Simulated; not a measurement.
# ZrTi4: one candidate of a structure search, part 2 of 3

Aim: relax a trial structure of ZrTi4 and see where it ends.

DFT PBE, scalar-relativistic, plane waves, PAW. The steps go on from the part before.

**3. Rough relaxation on the coarse mesh**

The input, input.yaml:

```yaml
crystal:
  lattice:
    - [4.43326076, 0.0, 0.0]
    - [0.0, 4.43326076, 0.0]
    - [0.0, 0.0, 4.43326076]
  atoms:
    - { symbol: Zr, position: [0.5, 0.5, 0.5] }
    - { symbol: Ti, position: [0.0, 0.5, 0.5] }
    - { symbol: Ti, position: [0.5, 0.0, 0.5] }
    - { symbol: Ti, position: [0.5, 0.5, 0.0] }
    - { symbol: Ti, position: [0.0, 0.0, 0.0] }
basis:
  ecutwfc: 420
kpoints:
  mp_grid: { grid: [4, 4, 4] }
hamiltonian:
  xc: pbe
scf:
  occupations: { method: gaussian, width: 0.1 }
  lower_state_search: "off"
output:
  forces: true
  stress: true
  eigenvalues: true
relax:
  adjacent_minimum: "off"
  f_tol: 0.04
  max_steps: 70
  cell: { stress_tol: 0.4 }
```

The run is started by

```
> dft run input.yaml --threads 1 --pin off --max-ram 2048MiB --backend cpu --events-out ev --progress --plain --runs-dir out
```

What it wrote:

```text
Warning: RAYON_NUM_THREADS=1 ignored (pool sized by the plan → 1); use --threads N
Engine: dft, aarch64-unknown-linux-gnu
Pseudopotentials: kind: paw
Pseudopotential: Zr, paw, valence charge 12, recommended cutoff 420 eV (normal), Zr.paw
Pseudopotential: Ti, paw, valence charge 12, recommended cutoff 420 eV (normal), Ti.paw
Functional definition: PBE
  parameter kappa = 0.804
  parameter beta = 0.06672455060314922
  exchange = pbe_x(kappa = kappa, mu = beta*pi^2/3)
  correlation = pbe_c(beta = beta)
Crystal: 5 atoms, lattice volume = 87.130 Å³
Basis set: ecut = 420 eV, 1743 PW (Γ), exchange–correlation on 60×60×60 points (8 copies of the dense FFT grid, shifted against one another)
Bands: 36, of which v1, the nominal top of the filled ones, is band 30 counted from 1 (29 counted from 0)
Symmetry: 48 space group operations
Space group: Pm-3m (ITA 221), of the structure as read, at distance tolerance 4.4e-5 Å
k-points: 10 of 64
Non-local potential: Zr, projectors of the file, l = 0: 3, l = 1: 2, l = 2: 2, l = 3: 2
Non-local potential: Ti, projectors of the file, l = 0: 3, l = 1: 2, l = 2: 3, l = 3: 1
PAW form: soft (Blöchl's): semilocal exchange-correlation on the pseudo side does not see the compensation charge
PAW one-centre angular grid: Zr, 590 points (default); XC on 64 Gauss nodes
PAW one-centre angular grid: Ti, 590 points (default); XC on 64 Gauss nodes
Initial density: superposition of atomic densities (neutral atoms: chi_scale 0, normalization atom), corrected by the library's trained network
Initial wavefunctions: pseudopotential atomic-orbital guess
Functional: x = pbe(κ = 0.804, μ = 0.2195149727645171), c = pbe(β = 0.06672455060314922)
SCF iter   1: F=—  HF=-14176.109975 eV  |F-HF|=—  |Δ(HF+E_count)|=         —  Δρ=6.83e-2  dr2=8.65e0  ethr=1.77e-3  ⟨swp⟩=5.1  Hψ=1448  notcnv=0
preconditioner: auto → Kerker (q_TF=auto, 2.564 Å⁻¹)  [metal: Δε(μ)=0.029 eV  Ē_g=2.640 eV  σ=0.100 eV  W_gap=0.16  n_scr=26 (ndim 8)  ℏωp=17.8 eV  f_vac=0.000  D(μ)=8.57/eV (n_scr^D=92)]
SCF iter   2: F=—  HF=-14175.785726 eV  |F-HF|=—  |Δ(HF+E_count)|=   3.24e-1  Δρ=2.54e-2  dr2=1.27e0  ethr=1.77e-3  ⟨swp⟩=2.2  Hψ=513  notcnv=0  defer=3
SCF iter   3: F=—  HF=-14175.731487 eV  |F-HF|=—  |Δ(HF+E_count)|=   5.42e-2  Δρ=5.73e-3  dr2=5.48e-2  ethr=1.77e-3  ⟨swp⟩=2.0  Hψ=415  notcnv=0  defer=3
SCF iter   4: F=—  HF=-14175.729386 eV  |F-HF|=—  |Δ(HF+E_count)|=   2.10e-3  Δρ=1.19e-3  dr2=1.79e-3  ethr=9.14e-5  ⟨swp⟩=1.8  Hψ=409  notcnv=0  defer=3
SCF iter   5: F=—  HF=-14175.729271 eV  |F-HF|=—  |Δ(HF+E_count)|=   1.14e-4  Δρ=4.08e-4  dr2=1.03e-4  ethr=2.99e-6  ⟨swp⟩=2.0  Hψ=453  notcnv=0  defer=3
SCF iter   6: F=—  HF=-14175.729289 eV  |F-HF|=—  |Δ(HF+E_count)|=   1.77e-5  Δρ=1.11e-4  dr2=1.96e-5  ethr=1.72e-7  ⟨swp⟩=2.1  Hψ=442  notcnv=0  defer=3
SCF iter   7: F=—  HF=-14175.729441 eV  |F-HF|=—  |Δ(HF+E_count)|=   1.52e-4  Δρ=4.81e-5  dr2=2.80e-6  ethr=3.26e-8  ⟨swp⟩=2.0  Hψ=434  notcnv=0  defer=3
SCF iter   8: F=—  HF=-14175.729440 eV  |F-HF|=—  |Δ(HF+E_count)|=   4.24e-7  Δρ=1.19e-5  dr2=1.61e-7  ethr=4.67e-9  ⟨swp⟩=2.0  Hψ=449  notcnv=0  defer=3
SCF iter   9: F=-14175.729440 eV  HF=-14175.729440 eV  |F-HF|=4.59e-9  |Δ(HF+E_count)|=   2.12e-8  Δρ=2.20e-6  dr2=5.93e-9  ethr=1.67e-10  ⟨swp⟩=7.7  Hψ=1318  notcnv=0
SCF 1 converged in 9 iterations: F = -14175.729440 eV  dr2 = 5.93e-9
relax step   1: F+E_penalty+E_count = -14175.72944041 eV  Δ(F+E_penalty+E_count) = +0.000e0 eV  max|allowed force component| = 4.018e-29 eV/Å  Δτ_max = 0.0000 Å  P = +21.980 GPa  Ω = 87.130 Å³  (9 SCF iters, dr2 threshold 1.00e-7 eV, accepted)
Crystal: 5 atoms, lattice volume = 100.505 Å³
Basis set: ecut = 420 eV, 1935 PW (Γ), exchange–correlation on 60×60×60 points (8 copies of the dense FFT grid, shifted against one another)
Initial density: handed on by an earlier stage of this run
Initial wavefunctions: those handed on with the density
SCF iter   1: F=—  HF=-14177.399270 eV  |F-HF|=—  |Δ(HF+E_count)|=         —  Δρ=6.82e-2  dr2=1.25e1  ethr=3.10e-3  ⟨swp⟩=10.4  Hψ=1602  notcnv=0
preconditioner: auto → Resta (q_TF=auto, 2.504 Å⁻¹)  ε∞=58.7  [insulator: Δε(μ)=0.168 eV  Ē_g=2.180 eV  σ=0.100 eV  W_gap=0.63  n_scr=26 (ndim 8)  ℏωp=16.6 eV  f_vac=0.000  D(μ)=8.47/eV (n_scr^D=92)  ε∞_Penn≈58.7]
SCF iter   2: F=—  HF=-14176.915784 eV  |F-HF|=—  |Δ(HF+E_count)|=   4.83e-1  Δρ=2.35e-2  dr2=1.55e0  ethr=3.10e-3  ⟨swp⟩=2.2  Hψ=481  notcnv=0
preconditioner: auto → Kerker (q_TF=auto, 2.504 Å⁻¹)  [metal: Δε(μ)=0.099 eV  Ē_g=2.279 eV  σ=0.100 eV  W_gap=0.45  n_scr=26 (ndim 8)  ℏωp=16.6 eV  f_vac=0.000  D(μ)=8.18/eV (n_scr^D=92)]
SCF iter   3: F=—  HF=-14176.840072 eV  |F-HF|=—  |Δ(HF+E_count)|=   7.57e-2  Δρ=5.40e-3  dr2=7.42e-2  ethr=2.58e-3  ⟨swp⟩=2.4  Hψ=418  notcnv=0
SCF iter   4: F=—  HF=-14176.836284 eV  |F-HF|=—  |Δ(HF+E_count)|=   3.79e-3  Δρ=1.47e-3  dr2=2.93e-3  ethr=1.24e-4  ⟨swp⟩=2.0  Hψ=439  notcnv=0  defer=1
SCF iter   5: F=—  HF=-14176.836225 eV  |F-HF|=—  |Δ(HF+E_count)|=   5.92e-5  Δρ=4.61e-4  dr2=2.21e-4  ethr=4.89e-6  ⟨swp⟩=2.0  Hψ=449  notcnv=0  defer=1
SCF iter   6: F=—  HF=-14176.837137 eV  |F-HF|=—  |Δ(HF+E_count)|=   9.12e-4  Δρ=1.27e-4  dr2=1.97e-5  ethr=3.68e-7  ⟨swp⟩=2.0  Hψ=447  notcnv=0  defer=1
SCF iter   7: F=—  HF=-14176.837134 eV  |F-HF|=—  |Δ(HF+E_count)|=   2.55e-6  Δρ=2.65e-5  dr2=8.24e-7  ethr=3.28e-8  ⟨swp⟩=2.0  Hψ=446  notcnv=0  defer=1
SCF iter   8: F=-14176.837134 eV  HF=-14176.837134 eV  |F-HF|=1.07e-7  |Δ(HF+E_count)|=   8.70e-9  Δρ=1.14e-5  dr2=1.45e-7  ethr=8.33e-10  ⟨swp⟩=7.0  Hψ=1636  notcnv=0
SCF 2 converged in 8 iterations: F = -14176.837134 eV  dr2 = 1.45e-7
relax step   2: F+E_penalty+E_count = -14176.83713438 eV  Δ(F+E_penalty+E_count) = -1.108e0 eV  max|allowed force component| = 6.968e-30 eV/Å  Δτ_max = 0.0000 Å  P = +5.713 GPa  Ω = 100.505 Å³  energy of the carried Pulay correction = -3.766e-3 eV  (8 SCF iters, dr2 threshold 5.00e-7 eV, accepted)
Crystal: 5 atoms, lattice volume = 106.221 Å³
Basis set: ecut = 420 eV, 2103 PW (Γ), exchange–correlation on 60×60×60 points (8 copies of the dense FFT grid, shifted against one another)
iter 1 solved again at ethr=2.32e-3 eV; its pass at ethr=3.10e-3 eV (dr2=1.39e0 eV) is discarded
SCF iter   1: F=—  HF=-14177.024498 eV  |F-HF|=—  |Δ(HF+E_count)|=         —  Δρ=2.18e-2  dr2=1.42e0  ethr=2.32e-3  ⟨swp⟩=1.0  Hψ=1908  notcnv=0
preconditioner: auto → Kerker (q_TF=auto, 2.481 Å⁻¹)  [metal: Δε(μ)=0.092 eV  Ē_g=2.136 eV  σ=0.100 eV  W_gap=0.40  n_scr=26 (ndim 8)  ℏωp=16.1 eV  f_vac=0.000  D(μ)=7.42/eV (n_scr^D=80)]
SCF iter   2: F=—  HF=-14176.962267 eV  |F-HF|=—  |Δ(HF+E_count)|=   6.22e-2  Δρ=8.53e-3  dr2=2.25e-1  ethr=2.32e-3  ⟨swp⟩=1.8  Hψ=388  notcnv=0
SCF iter   3: F=—  HF=-14176.948955 eV  |F-HF|=—  |Δ(HF+E_count)|=   1.33e-2  Δρ=2.15e-3  dr2=1.48e-2  ethr=3.75e-4  ⟨swp⟩=2.4  Hψ=438  notcnv=0
SCF iter   4: F=—  HF=-14176.947388 eV  |F-HF|=—  |Δ(HF+E_count)|=   1.57e-3  Δρ=7.01e-4  dr2=1.12e-3  ethr=2.47e-5  ⟨swp⟩=2.0  Hψ=440  notcnv=0
SCF iter   5: F=—  HF=-14176.947304 eV  |F-HF|=—  |Δ(HF+E_count)|=   8.38e-5  Δρ=2.93e-4  dr2=2.16e-4  ethr=1.87e-6  ⟨swp⟩=2.0  Hψ=455  notcnv=0
SCF iter   6: F=—  HF=-14176.948222 eV  |F-HF|=—  |Δ(HF+E_count)|=   9.18e-4  Δρ=5.87e-5  dr2=5.42e-6  ethr=3.59e-7  ⟨swp⟩=2.0  Hψ=425  notcnv=0
SCF iter   7: F=-14176.948221 eV  HF=-14176.948222 eV  |F-HF|=2.29e-7  |Δ(HF+E_count)|=   1.50e-7  Δρ=1.82e-5  dr2=4.69e-7  ethr=8.33e-10  ⟨swp⟩=7.3  Hψ=1616  notcnv=0
SCF 3 converged in 7 iterations: F = -14176.948221 eV  dr2 = 4.69e-7
relax step   3: F+E_penalty+E_count = -14176.94822148 eV  Δ(F+E_penalty+E_count) = -1.111e-1 eV  max|allowed force component| = 1.128e-28 eV/Å  Δτ_max = 0.0000 Å  P = +0.781 GPa  Ω = 106.221 Å³  energy of the carried Pulay correction = -5.217e-3 eV  (7 SCF iters, dr2 threshold 5.00e-7 eV, accepted)
Crystal: 5 atoms, lattice volume = 107.186 Å³
iter 1 solved again at ethr=4.77e-5 eV; its pass at ethr=3.10e-3 eV (dr2=2.86e-2 eV) is discarded
SCF iter   1: F=—  HF=-14176.951441 eV  |F-HF|=—  |Δ(HF+E_count)|=         —  Δρ=3.04e-3  dr2=2.83e-2  ethr=4.77e-5  ⟨swp⟩=1.0  Hψ=1533  notcnv=0
preconditioner: auto → Kerker (q_TF=auto, 2.477 Å⁻¹)  [metal: Δε(μ)=0.065 eV  Ē_g=2.191 eV  σ=0.100 eV  W_gap=0.35  n_scr=26 (ndim 8)  ℏωp=16.0 eV  f_vac=0.000  D(μ)=5.49/eV (n_scr^D=56)]
SCF iter   2: F=—  HF=-14176.949823 eV  |F-HF|=—  |Δ(HF+E_count)|=   1.62e-3  Δρ=9.61e-4  dr2=3.29e-3  ethr=4.72e-5  ⟨swp⟩=1.5  Hψ=366  notcnv=0
SCF iter   3: F=—  HF=-14176.949574 eV  |F-HF|=—  |Δ(HF+E_count)|=   2.49e-4  Δρ=2.04e-4  dr2=8.20e-5  ethr=5.48e-6  ⟨swp⟩=1.8  Hψ=391  notcnv=0
SCF iter   4: F=—  HF=-14176.950476 eV  |F-HF|=—  |Δ(HF+E_count)|=   9.02e-4  Δρ=7.30e-5  dr2=7.50e-6  ethr=1.37e-7  ⟨swp⟩=2.0  Hψ=457  notcnv=0
SCF iter   5: F=—  HF=-14176.950475 eV  |F-HF|=—  |Δ(HF+E_count)|=   1.26e-6  Δρ=2.43e-5  dr2=6.44e-7  ethr=1.25e-8  ⟨swp⟩=2.2  Hψ=488  notcnv=0
SCF iter   6: F=-14176.950475 eV  HF=-14176.950475 eV  |F-HF|=6.52e-8  |Δ(HF+E_count)|=   4.37e-8  Δρ=8.46e-6  dr2=1.12e-7  ethr=8.33e-10  ⟨swp⟩=6.7  Hψ=1588  notcnv=0
SCF 4 converged in 6 iterations: F = -14176.950475 eV  dr2 = 1.12e-7
relax step   4: F+E_penalty+E_count = -14176.95047457 eV  Δ(F+E_penalty+E_count) = -2.253e-3 eV  max|allowed force component| = 3.176e-29 eV/Å  Δτ_max = 0.0000 Å  P = +0.051 GPa  Ω = 107.186 Å³  energy of the carried Pulay correction = -5.454e-3 eV  (6 SCF iters, dr2 threshold 5.00e-7 eV, accepted)
Basis set: ecut = 420 eV, 2103 PW (Γ), exchange–correlation on 64×64×64 points (8 copies of the dense FFT grid, shifted against one another)
Initial wavefunctions: pseudopotential atomic-orbital guess (no wavefunctions were taken with the density)
iter 1 solved again at ethr=1.19e-6 eV; its pass at ethr=3.10e-3 eV (dr2=7.12e-4 eV) is discarded
SCF iter   1: F=—  HF=-14176.961049 eV  |F-HF|=—  |Δ(HF+E_count)|=         —  Δρ=5.59e-4  dr2=1.44e-5  ethr=1.19e-6  ⟨swp⟩=3.1  Hψ=2239  notcnv=0
preconditioner: auto → Kerker (q_TF=auto, 2.477 Å⁻¹)  [metal: Δε(μ)=0.044 eV  Ē_g=2.206 eV  σ=0.100 eV  W_gap=0.24  n_scr=26 (ndim 8)  ℏωp=16.0 eV  f_vac=0.000  D(μ)=5.40/eV (n_scr^D=56)]
SCF iter   2: F=—  HF=-14176.962119 eV  |F-HF|=—  |Δ(HF+E_count)|=   1.07e-3  Δρ=3.01e-4  dr2=1.76e-5  ethr=2.40e-8  ⟨swp⟩=2.1  Hψ=671  notcnv=0
SCF iter   3: F=—  HF=-14176.962329 eV  |F-HF|=—  |Δ(HF+E_count)|=   2.10e-4  Δρ=8.35e-5  dr2=1.01e-6  ethr=2.40e-8  ⟨swp⟩=2.0  Hψ=443  notcnv=0
SCF iter   4: F=—  HF=-14176.962348 eV  |F-HF|=—  |Δ(HF+E_count)|=   1.85e-5  Δρ=7.41e-6  dr2=1.11e-7  ethr=1.68e-9  ⟨swp⟩=3.0  Hψ=695  notcnv=0
SCF iter   5: F=—  HF=-14176.962348 eV  |F-HF|=—  |Δ(HF+E_count)|=   2.45e-8  Δρ=3.02e-6  dr2=1.15e-8  ethr=1.85e-10  ⟨swp⟩=2.4  Hψ=476  notcnv=0
SCF iter   6: F=-14176.962348 eV  HF=-14176.962348 eV  |F-HF|=6.00e-11  |Δ(HF+E_count)|=  1.09e-11  Δρ=6.20e-7  dr2=5.50e-10  ethr=5.33e-12  ⟨swp⟩=7.2  Hψ=1176  notcnv=0
SCF 5 converged in 6 iterations: F = -14176.962348 eV  dr2 = 5.50e-10
relax step   5: F+E_penalty+E_count = -14176.96234757 eV  Δ(F+E_penalty+E_count) = -1.187e-2 eV  max|allowed force component| = 1.210e-29 eV/Å  Δτ_max = 0.0000 Å  P = +0.301 GPa  Ω = 107.186 Å³  stress off target by 3.01e-1 GPa  SCF on the basis re-selected at this cell (its energy is not comparable with the rows above)  (6 SCF iters)
basis re-selected at this cell: Δ(F+E_penalty+E_count) = -1.187e-2 eV, ΔP = +0.250 GPa vs the last step (what re-selecting the basis moved, of the pressure what is left beyond the Pulay correction that the steps carried, after the strain that the cell walked since its last selection, with what the two solves' SCF thresholds leave and, on support functions, any second-order correction that the steps lacked; it is no measure of the basis error at this ecutwfc). The dense FFT grid was sized anew with the basis: this SCF ran on 32×32×32 points, the steps before it on 30×30×30, so part of this shift can come from that change (see relax.cell in the input reference). This SCF's stress stands 3.01e-1 GPa from its target on what of the cell is left free (relax.cell.stress_tol is 4.00e-1 GPa) and its largest allowed force component is 1.21e-29 eV/Å (relax.f_tol is 4.00e-2 eV/Å): within both
SCF converged after 6 iterations
Free energy (F): -14176.962348 eV
Harris-Foulkes:  -14176.962348 eV  (|F-HF|=6.00e-11)
Internal energy: -14176.935364 eV  (E = F + TS)
E sigma→0 (E₀):  -14176.948856 eV
Entropy (-TS):   -0.026984 eV (-5.397 meV/atom)
Fermi energy:    11.069937 eV
--- Per-component energies (eV) ---
  E_band       = -868.955639
  E_kinetic    = 1429.106371
  E_local      = -4892.225864  (includes V_loc(G=0)·N_el)
  E_nonlocal   = 124.441613
  E_hartree    = 1958.483996
  E_xc         = -549.632874
  E_vxc        = -676.380455  (∫ρ·V_xc dr)
  E_paw        = -7149.405202  (= ΣΔE_a)
  E_vpaw       = -770.866169  (= ΣTr[D̂ρ^β])
  E_aug_tail   = 0.000499  (compensation charges beyond the density's cutoff)
  E_ewald      = -5097.703903
  E_smearing   = -0.026984  (= −TS)
  E_closure    = -0.000000  (closes the sum)
  Σ components = -14176.962348   (vs F -14176.962348, Δ=0.00e0)
--- Forces (eV/Å), atoms counted from 1 ---
  atom   1  Zr    -0.00000000     0.00000000     0.00000000
  atom   2  Ti     0.00000000    -0.00000000     0.00000000
  atom   3  Ti    -0.00000000     0.00000000     0.00000000
  atom   4  Ti    -0.00000000     0.00000000     0.00000000
  atom   5  Ti    -0.00000000     0.00000000    -0.00000000
  max |Σ_I F_I| component: 4.60e-29 eV/Å
--- Stress (GPa, compression-positive) ---
        0.301480       0.000000       0.000000
        0.000000       0.301480       0.000000
        0.000000       0.000000       0.301480
  P = ⅓ Tr σ = 0.3015 GPa (3.015 kbar)
--- Band table (eV; the first three rows and the last of 10) ---
  k-point 0: bands = ["-46.4541", "-45.7624", "-45.7236", "-45.7236", "-36.1617", "-22.6666", "-22.6666", "-22.6666", "-22.3004", "-22.3004", "-22.3004", "-22.0366", "-22.0366", "-22.0366", "-22.0171", "-22.0171", "-22.0171", "-14.1975", "-14.1975", "-14.1975", "5.9712", "8.3094", "8.3094", "8.3094", "8.9574", "8.9574", "9.8115", "9.8115", "10.4843", "11.2334", "11.2334", "11.2334", "12.6548", "12.6548", "12.6548", "12.8292"]
  k-point 1: bands = ["-46.4541", "-45.7570", "-45.7273", "-45.7236", "-36.1758", "-22.6652", "-22.6652", "-22.6647", "-22.2920", "-22.2920", "-22.1811", "-22.0397", "-22.0397", "-22.0372", "-22.0230", "-22.0230", "-22.0185", "-14.4187", "-14.2036", "-14.2036", "6.4597", "8.4164", "8.6222", "8.6222", "9.0117", "9.1037", "9.9601", "10.0564", "10.6681", "11.0286", "11.2631", "11.2631", "11.8157", "11.8157", "12.0322", "12.6011"]
  k-point 2: bands = ["-46.4540", "-45.7496", "-45.7330", "-45.7236", "-36.1900", "-22.6638", "-22.6638", "-22.6630", "-22.2831", "-22.2831", "-22.0643", "-22.0445", "-22.0445", "-22.0378", "-22.0277", "-22.0277", "-22.0119", "-14.6425", "-14.2096", "-14.2096", "7.6972", "7.7465", "8.5396", "9.0590", "9.0590", "9.2294", "10.2182", "10.3537", "10.7997", "10.7997", "10.8103", "11.3455", "11.8858", "12.1500", "12.1500", "12.2115"]
  k-point 9: bands = ["-46.4539", "-45.7330", "-45.7330", "-45.7330", "-36.2466", "-22.6690", "-22.6690", "-22.6690", "-22.0906", "-22.0906", "-22.0906", "-22.0288", "-22.0288", "-21.9977", "-21.9977", "-21.9977", "-21.9780", "-14.6696", "-14.6696", "-14.6696", "9.1639", "9.3453", "9.3453", "9.3453", "9.7748", "9.7748", "9.7748", "11.4976", "11.4976", "11.4976", "11.5943", "11.5943", "12.1515", "12.1515", "12.1515", "12.3198"]
--- Relaxed structure (4 steps of the walk, 4 accepted, 1 SCFs on fresh bases) ---
  F+E_penalty+E_count = -14176.96234757 eV   max|allowed force component| = 1.210e-29 eV/Å   (the final SCF, on the basis selected at the relaxed cell)
  cell:  # Å, volume = 107.1856 Å³
    - [4.750202132661384, -2.307103579213875e-34, -2.8246972517679458e-33]
    - [1.8376581552694874e-33, 4.750202132661384, 2.5679065925163143e-34]
    - [-3.59506922952284e-33, 2.5679065925163143e-34, 4.750202132661384]
  atoms:
    - { symbol: Zr, position: [0.5, 0.5, 0.5] }
    - { symbol: Ti, position: [1.1584730659837958e-35, 0.5, 0.5] }
    - { symbol: Ti, position: [0.5, 1.5204958991276145e-35, 0.5] }
    - { symbol: Ti, position: [0.5, 0.5, 2.4617552652582176e-35] }
    - { symbol: Ti, position: [1.2743203726031712e-34, -2.823778098387744e-35, 1.0136639327558786e-35] }
```

It took 13 s on 1 thread of Arm Neoverse V1, shared host; peak memory 0.37 GiB.

Step by step:

| step | energy from step 1 (eV/cell) | largest force component (eV/Å) | pressure (GPa) | volume (Å³) |
| --- | --- | --- | --- | --- |
| 1 | 0.0000 | 0.0000 | 21.98 | 87.13 |
| 2 | -1.1077 | 0.0000 | 5.71 | 100.50 |
| 3 | -1.2188 | 0.0000 | 0.78 | 106.22 |
| 4 | -1.2210 | 0.0000 | 0.05 | 107.19 |
| 5 | -1.2329 | 0.0000 | 0.30 | 107.19 |

Step 1 is the start. Step 5 repeats the geometry before it on a plane-wave basis chosen anew for that cell, so its energy need not be comparable with the rows above.

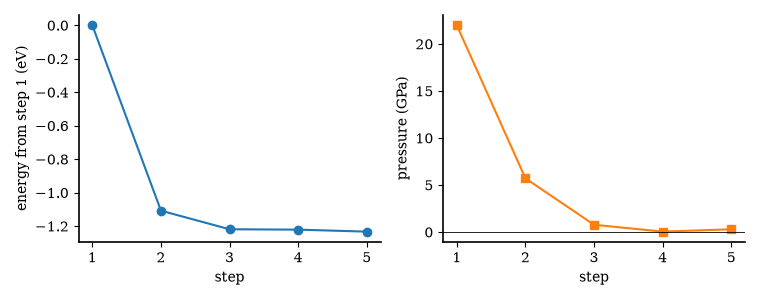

Energy and pressure along the relaxation.

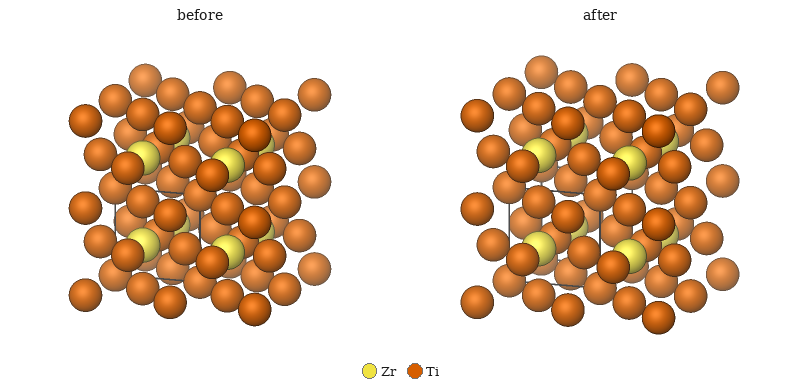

The structure before (left) and after (right) the relaxation, drawn at the same scale.

|  | before | after | change |
| --- | --- | --- | --- |
| a (Å) | 4.433 | 4.750 | +7.1 % |
| b (Å) | 4.433 | 4.750 | +7.1 % |
| c (Å) | 4.433 | 4.750 | +7.1 % |
| volume (Å³/atom) | 17.43 | 21.44 | +23.0 % |
| shortest distance (Å) | 2.217 | 2.375 | +7.1 % |
| space group (0.01 Å) | Pm-3m | Pm-3m | same |

The run keeps the 48 symmetry operations of the start, so it could not have lowered the symmetry.

(Continued in part 3 of 3.)
